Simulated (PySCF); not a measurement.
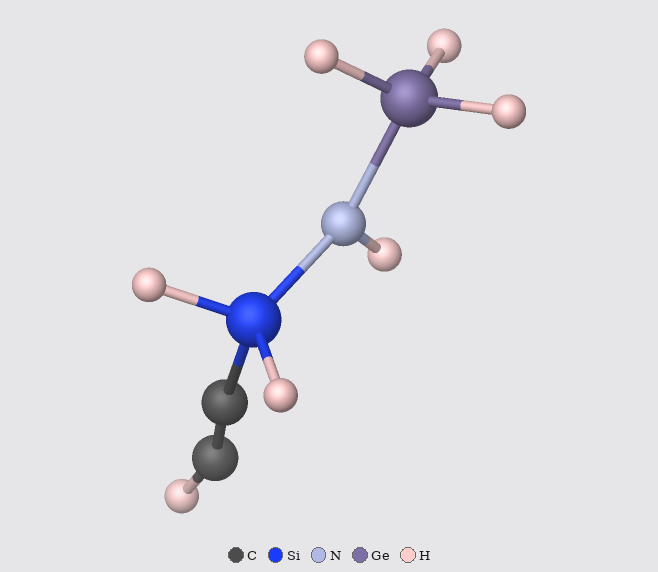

Ball-and-stick drawing of a structure. Every bond is drawn as one stick, whatever its order.

Geometry: a frame of a GFN2-xTB molecular-dynamics simulation, not a minimum.

Identify the structure.

It has 12 atoms: 2 carbon, 7 hydrogen, 1 germanium, 1 nitrogen and 1 silicon (C2H7GeNSi). As SMILES it reads `C#C[SiH2][NH][GeH3]`. Among its groups: alkyne, Si–H bond, Si–N bond. Coordination, clear cases only: 1 C linear.

Timing: the PBE0/pcSseg-1 NMR shielding run behind this (12 atoms in its input) needed 40 s on one thread (processor not recorded).
